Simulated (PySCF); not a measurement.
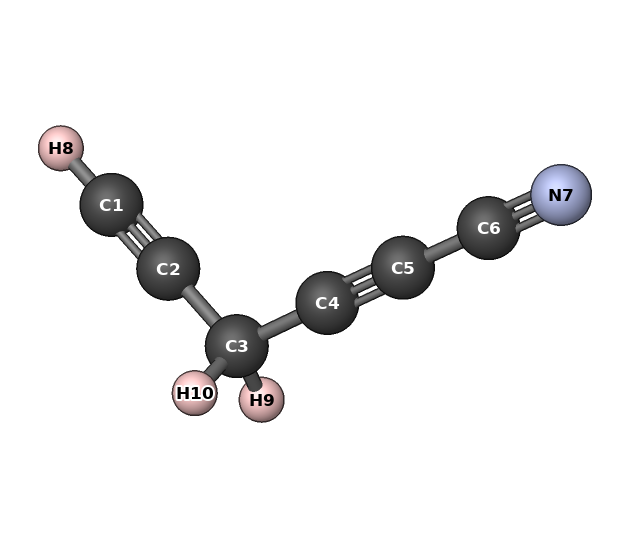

The questions are on Hirshfeld charges. The computed structure is the end point of a PBE0-D3(BJ)/def2-SVP optimisation. No frequency run is at hand to confirm it as a minimum. Level of theory: PBE0/pcSseg-1 in chloroform (IEF-PCM) (PySCF 2.14.0).

Q: Which atom carries the highest charge (most positive or least negative)?

A: H8 (0.11 e).

Q: And the lowest?

A: N7 (−0.23 e).

List the Hirshfeld charges.

```
atom  value (e)
  C1      −0.11
  C2      −0.04
  C3      −0.02
  C4       0.04
  C5      −0.04
  C6       0.09
  N7      −0.23
  H8       0.11
  H9       0.09
 H10       0.09
```

Run time: the PBE0/pcSseg-1 NMR shielding run behind this (10 atoms in its input) took 16 s of wall time on one thread (processor not recorded).
